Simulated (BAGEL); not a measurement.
**C2H5GeN (SMILES C1=[N][GeH2][CH2]1): HF/6-31G(d) (density fitting with cc-pvqz-jkfit, spherical functions)**

Aim: the vertical singlet–triplet gap of C2H5GeN at HF/6-31G* (density fitting with cc-pvqz-jkfit, spherical functions), from 2 runs. 

Program for the calculation: BAGEL 1.2.2.

### 1 The molecule

C2H5GeN has 9 atoms, charge 0, and is taken as a singlet. As SMILES, `C1=[N][GeH2][CH2]1`. The coordinates come from a PBE0-D4/def2-TZVP relaxation.

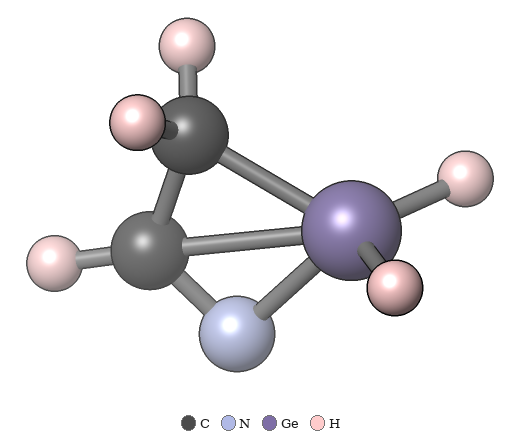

Viewed from a chosen angle; carbon dark grey, nitrogen light blue, germanium purple, hydrogen pink.

### 2 A single-point energy at HF/6-31G(d) (density fitting with cc-pvqz-jkfit, spherical functions)

The input, hf.json:

```json
{ "bagel": [

{
  "title": "molecule",
  "basis": "6-31gs.json",
  "df_basis": "cc-pvqz-jkfit",
  "angstrom": true,
  "geometry": [
    { "atom": "C", "xyz": [   -0.186800,   -0.549700,   -1.075100 ] },
    { "atom": "N", "xyz": [    1.035900,   -0.182500,   -1.141500 ] },
    { "atom": "Ge", "xyz": [    0.903900,    0.560600,    0.613000 ] },
    { "atom": "C", "xyz": [   -0.885400,   -0.197100,    0.218500 ] },
    { "atom": "H", "xyz": [   -0.675600,   -1.079500,   -1.903400 ] },
    { "atom": "H", "xyz": [    1.056500,    2.089100,    0.684100 ] },
    { "atom": "H", "xyz": [    1.776000,   -0.127000,    1.676700 ] },
    { "atom": "H", "xyz": [   -1.720500,    0.497400,    0.107000 ] },
    { "atom": "H", "xyz": [   -1.215600,   -1.057700,    0.803700 ] }
  ]
},
{
  "title": "hf"
},
{
  "title": "print",
  "file": "orbitals.molden",
  "orbitals": true
}

]}
```

The basis set 6-31G* is read from a file made from the Basis Set Exchange's data (not shown).

Launch:

```sh
$ BAGEL_NUM_THREADS=1 BAGEL hf.json > hf.out
```

The log of the run:

```text
* using 1 threads per process

  ===============================================================
  ===============================================================

  *** Geometry ***

  { "atom" : "C", "xyz" : [     -0.353001,     -1.038782,     -2.031645 ] },
  { "atom" : "N", "xyz" : [      1.957567,     -0.344875,     -2.157122 ] },
  { "atom" : "Ge", "xyz" : [      1.708123,      1.059380,      1.158402 ] },
  { "atom" : "C", "xyz" : [     -1.673164,     -0.372465,      0.412905 ] },
  { "atom" : "H", "xyz" : [     -1.276699,     -2.039959,     -3.596905 ] },
  { "atom" : "H", "xyz" : [      1.996496,      3.947827,      1.292762 ] },
  { "atom" : "H", "xyz" : [      3.356154,     -0.239995,      3.168504 ] },
  { "atom" : "H", "xyz" : [     -3.251274,      0.939950,      0.202201 ] },
  { "atom" : "H", "xyz" : [     -2.297151,     -1.998763,      1.518773 ] },

  Number of auxiliary basis functions:      791

  Since a DF basis is specified, we compute 2- and 3-index integrals:
    o Being stored without compression. Storage requirement is 0.045 GB

  Number of basis functions:       84
  Number of electrons      :       56

    * METHOD: MOLECULE                             1.10

  *** RHF ***

  === Nuclear Repulsion ===
   262.0286658372

      * DIIS with orbital gradients will be used.

  === RHF iteration (6-31gs.json) ===
      0      -2207.90667919          0.01815180           0.19
      1      -2208.02871218          0.01284978           0.18
      2      -2208.10956870          0.00192231           0.18
      3      -2208.11219223          0.00082354           0.18
      4      -2208.11262505          0.00018224           0.19
      5      -2208.11268432          0.00008922           0.18
      6      -2208.11269693          0.00004302           0.17
      7      -2208.11269939          0.00000993           0.18
      8      -2208.11269953          0.00000359           0.17
      9      -2208.11269955          0.00000147           0.18
     10      -2208.11269955          0.00000049           0.18
     11      -2208.11269955          0.00000019           0.18
     12      -2208.11269955          0.00000009           0.19
     13      -2208.11269955          0.00000004           0.23
     14      -2208.11269955          0.00000002           0.17
     15      -2208.11269955          0.00000001           0.18
    * SCF iteration converged.

    * Permanent dipole moment:
           (    0.748507,    -0.101002,    -0.767797) a.u.

    * METHOD: HF                                   3.38

    * METHOD: PRINT                                0.02

  ===============================================================
```

It took 4.8 s on 1 thread of Intel Xeon Platinum 8259CL at 2.50GHz (Skylake/Cascade Lake), shared host; peak memory 0.19 GiB.

### 3 The triplet, same level

The input, calc.json:

```json
{ "bagel" : [

{
  "title" : "molecule",
  "basis" : "6-31gs.json",
  "df_basis" : "cc-pvqz-jkfit",
  "angstrom" : "true",
  "geometry" : [
    { "atom" : "C", "xyz" : [   -0.186800,   -0.549700,   -1.075100 ] },
    { "atom" : "N", "xyz" : [    1.035900,   -0.182500,   -1.141500 ] },
    { "atom" : "Ge", "xyz" : [    0.903900,    0.560600,    0.613000 ] },
    { "atom" : "C", "xyz" : [   -0.885400,   -0.197100,    0.218500 ] },
    { "atom" : "H", "xyz" : [   -0.675600,   -1.079500,   -1.903400 ] },
    { "atom" : "H", "xyz" : [    1.056500,    2.089100,    0.684100 ] },
    { "atom" : "H", "xyz" : [    1.776000,   -0.127000,    1.676700 ] },
    { "atom" : "H", "xyz" : [   -1.720500,    0.497400,    0.107000 ] },
    { "atom" : "H", "xyz" : [   -1.215600,   -1.057700,    0.803700 ] }
  ]
},
{
  "title" : "uhf",
  "nopen" : 2
},
{
  "title" : "print",
  "file" : "orbitals.molden",
  "orbitals" : "true"
}

]}
```

The basis set 6-31G* is read from a file made from the Basis Set Exchange's data (not shown).

Launch:

```sh
$ BAGEL_NUM_THREADS=1 BAGEL calc.json > calc.out
```

The log of the run:

```text
* using 1 threads per process

  ===============================================================
  ===============================================================

  *** Geometry ***

  { "atom" : "C", "xyz" : [     -0.353001,     -1.038782,     -2.031645 ] },
  { "atom" : "N", "xyz" : [      1.957567,     -0.344875,     -2.157122 ] },
  { "atom" : "Ge", "xyz" : [      1.708123,      1.059380,      1.158402 ] },
  { "atom" : "C", "xyz" : [     -1.673164,     -0.372465,      0.412905 ] },
  { "atom" : "H", "xyz" : [     -1.276699,     -2.039959,     -3.596905 ] },
  { "atom" : "H", "xyz" : [      1.996496,      3.947827,      1.292762 ] },
  { "atom" : "H", "xyz" : [      3.356154,     -0.239995,      3.168504 ] },
  { "atom" : "H", "xyz" : [     -3.251274,      0.939950,      0.202201 ] },
  { "atom" : "H", "xyz" : [     -2.297151,     -1.998763,      1.518773 ] },

  Number of auxiliary basis functions:      791

  Since a DF basis is specified, we compute 2- and 3-index integrals:
    o Being stored without compression. Storage requirement is 0.045 GB

  Number of basis functions:       84
  Number of electrons      :       56

    * METHOD: MOLECULE                             1.05

  *** Open-shell HF ***

  === Nuclear Repulsion ===
   262.0286658372

      * DIIS with orbital gradients will be used.

  === UHF iteration (6-31gs.json) ===
      0      -2207.60082238          0.04003131           0.37
      1      -2207.71311492          0.03899101           0.36
      2      -2207.79106509          0.03110412           0.37
      3      -2207.94581596          0.00509448           0.36
      4      -2207.96274280          0.00338537           0.36
      5      -2207.97623350          0.00230785           0.36
      6      -2207.98531613          0.00111978           0.37
      7      -2207.98592912          0.00073402           0.36
      8      -2207.98649344          0.00037642           0.36
      9      -2207.98673494          0.00023666           0.36
     10      -2207.98683042          0.00010254           0.36
     11      -2207.98684013          0.00002855           0.36
     12      -2207.98684163          0.00001185           0.36
     13      -2207.98684211          0.00000652           0.36
     14      -2207.98684230          0.00000382           0.37
     15      -2207.98684236          0.00000216           0.36
     16      -2207.98684237          0.00000118           0.36
     17      -2207.98684237          0.00000082           0.37
     18      -2207.98684238          0.00000046           0.36
     19      -2207.98684238          0.00000026           0.38
     20      -2207.98684238          0.00000013           0.37
     21      -2207.98684238          0.00000007           0.37
     22      -2207.98684238          0.00000004           0.37
     23      -2207.98684238          0.00000002           0.41
     24      -2207.98684238          0.00000002           0.36
     25      -2207.98684238          0.00000001           0.37
    * SCF iteration converged.

    * S^2 (UHF) is 2.0239

    * Permanent dipole moment:
           (    0.157404,    -0.279111,    -0.736949) a.u.

    * METHOD: UHF                                  9.98

    * METHOD: PRINT                                0.02

  ===============================================================
```

Run time: 11 s. Hardware: 1 thread of Intel Xeon Platinum 8259CL at 2.50GHz (Skylake/Cascade Lake), shared host; peak memory 0.19 GiB.

### 4 Results

Level: HF/6-31G* (density fitting with cc-pvqz-jkfit, spherical functions).

| quantity | value |
| --- | --- |
| singlet: total energy | -2208.11270 Eh |
| singlet: dipole moment | 2.74 D |
| singlet: HOMO energy | -10.23 eV |
| singlet: LUMO energy | 3.09 eV |
| singlet: HOMO–LUMO gap | 13.31 eV |
| triplet: total energy | -2207.98684 Eh |
| triplet: dipole moment | 2.04 D |
| triplet: ⟨S²⟩ | 2.024 |
| vertical energy of the triplet above the singlet | 3.425 eV |

In words: At this shape the triplet lies 3.42 eV (330 kJ/mol) above the singlet.
